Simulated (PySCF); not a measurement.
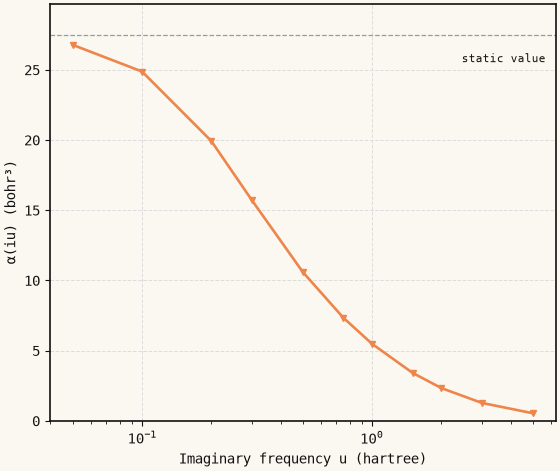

Dipole polarisability at imaginary frequency of Os⁺ ([Xe] 4f¹⁴ 5d⁶ 6s). Coupled response at the HSE06 level; PySCF, aug-cc-pwCVDZ-PP with a 60-electron core potential, unrestricted single determinants, no spin-orbit coupling.

### What follows from the curve?

The static dipole polarisability is 27.5 bohr³; α(iu) falls to half of it near u = 0.37 hartree. The Casimir–Polder integral gives C₆ = 224 hartree bohr⁶ for two such species.
